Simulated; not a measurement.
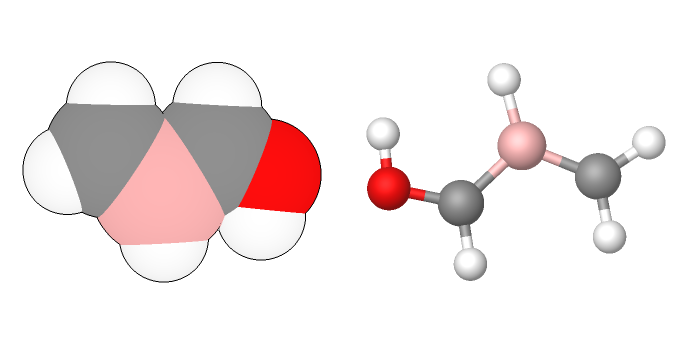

Both panels show the same species. Colours: carbon grey, boron pink, oxygen red, hydrogen white.

The computed structure is the end point of a PBE-D4/def2-SVP optimisation. No frequency run is at hand to confirm it as a minimum.

What is the molecular formula?

Answer. C2H5BO, 9 atoms: 2 carbon, 5 hydrogen, 1 boron and 1 oxygen.

How many bonds of each kind are drawn?

Answer. 3 C–H, 2 C–B, 1 O–H, 1 B–H, 1 C–O. Sticks follow a distance rule.

What is the point group of this geometry?

Answer. Cs.

Cost: the run behind this (9 atoms in its input) took 8.5 s of wall time on 2 threads of Arm Neoverse V1. The host was shared, so the time is rough. The program was a development build.
